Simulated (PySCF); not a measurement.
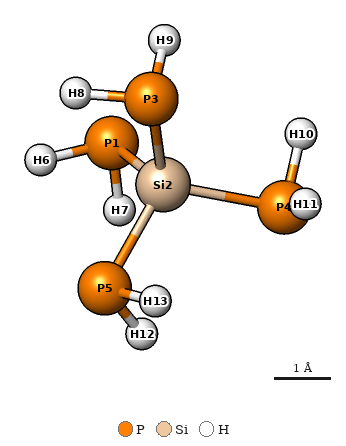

Figure 1. The structure (ball-and-stick view, seen at a tilt; atoms are numbered from 1 in the order of the input).

SiP4H8: NMR shielding calculation

System: SiP4H8, SMILES P[Si](P)(P)P.
Method: GIAO CAM-B3LYP/pcSseg-1 NMR shielding, non-relativistic, IEF-PCM chloroform (PySCF 2.14.0).

The geometry comes from this level: GFN2-xTB. Figures and captions count atoms from 1; the log counts them from 0 in places.

### The input
```
{"job": {"xc": "CAM-B3LYP", "basis": "pcSseg-1", "solvent": "chloroform", "kind": "nmr", "pop": false}, "charge": 0, "multiplicity": 1}
P      2.102681     0.618897    -0.652256
Si    -0.003047    -0.000308    -0.003855
P      0.026979    -2.040724     1.032207
P     -1.269862    -0.056065    -1.909038
P     -0.858630     1.475567     1.521628
H      2.458680     1.033951     0.620191
H      1.715617     1.896714    -1.019407
H      0.992047    -1.661254     1.949991
H      0.976070    -2.559588     0.167181
H     -0.583965    -1.134165    -2.442922
H     -2.231761    -0.877590    -1.345007
H     -1.209612     2.401675     0.553487
H     -2.119585     0.903377     1.510073
```

The first line tells a small driver script what to run in PySCF; the rest is the geometry in Å.

Hardware: 1 CPU thread, shared host.

Run as:
```bash
OMP_NUM_THREADS=1 python <driver script> task.json out
```

### Log
```
coarse grid: 13080 points
cycle   1  E = -1659.6446899272  dE =  5.797e-02  |g| = 2.443e-01  |ddm| = 3.244e+00
cycle   2  E = -1659.6596570661  dE = -1.497e-02  |g| = 1.847e-01  |ddm| = 5.652e-01
cycle   3  E = -1659.6694397343  dE = -9.783e-03  |g| = 3.095e-02  |ddm| = 3.026e-01
cycle   4  E = -1659.6697809650  dE = -3.412e-04  |g| = 5.617e-03  |ddm| = 5.024e-02
cycle   5  E = -1659.6698021793  dE = -2.121e-05  |g| = 2.142e-03  |ddm| = 2.087e-02
cycle   6  E = -1659.6698034577  dE = -1.278e-06  |g| = 3.072e-04  |ddm| = 4.268e-03
final grid: 102608 points
cycle   7  E = -1659.6920057255  dE = -4.615e-06  |g| = 1.786e-03  |ddm| = 8.796e-03
cycle   8  E = -1659.6920060389  dE = -3.134e-07  |g| = 9.715e-04  |ddm| = 3.508e-03
cycle   9  E = -1659.6920061715  dE = -1.326e-07  |g| = 5.810e-05  |ddm| = 1.185e-03
cycle  10  E = -1659.6920061727  dE = -1.216e-09  |g| = 3.951e-05  |ddm| = 1.508e-04
cycle  11  E = -1659.6920061732  dE = -5.393e-10  |g| = 5.086e-06  |ddm| = 7.941e-05
```

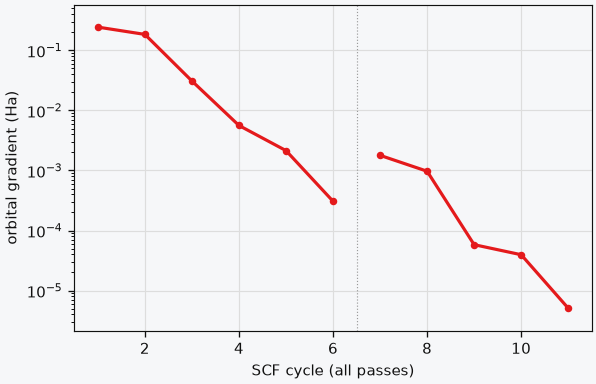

Figure 2. Convergence of the self-consistent field: orbital gradient against the SCF cycle. The dotted line marks the change from a coarse to the final integration grid. The first 6 cycles use a coarse grid, the final grid takes over at cycle 7, and the field converges after 11 cycles in all.

```
converged SCF energy = -1659.6920061732

GIAO shielding tensors (ppm)
atom      isotropic    diamagn.    paramagn.     s11        s22        s33       span
  0 P      559.595     968.284    -408.690    500.159    580.393    598.232     98.073
  1 Si     323.377     881.678    -558.301    283.247    343.270    343.613     60.366
  2 P      559.500     968.277    -408.777    500.063    580.444    597.993     97.930
  3 P      559.971     968.257    -408.286    500.717    581.061    598.134     97.417
  4 P      559.781     968.279    -408.497    500.681    580.419    598.243     97.562
  5 H       30.256      31.373      -1.117     25.199     28.096     37.472     12.273
  6 H       30.166      31.369      -1.202     24.883     27.980     37.636     12.753
  7 H       30.170      31.375      -1.205     24.890     28.019     37.603     12.713
  8 H       30.251      31.364      -1.113     25.198     28.068     37.489     12.291
  9 H       30.167      31.353      -1.186     24.877     28.003     37.622     12.745
 10 H       30.245      31.344      -1.099     25.183     28.057     37.495     12.312
 11 H       30.245      31.353      -1.108     25.183     28.061     37.491     12.308
 12 H       30.161      31.356      -1.196     24.869     27.971     37.642     12.774
```

### Results in brief

| quantity | value |
| --- | --- |
| outcome | converged |
| total energy | −1659.692006 hartree |
| HOMO | −8.50 eV |
| LUMO | 0.76 eV |
| dipole moment | 0.03 D |
| isotropic shielding, P | 559.5 to 560.0 ppm |
| isotropic shielding, Si | 323.4 ppm |
| isotropic shielding, H | 30.2 to 30.3 ppm |
| wall time | 17 s |
| peak memory | 0.97 GiB |

Hardware: one thread of Intel Xeon 6975P-C. The machine was shared with other jobs.
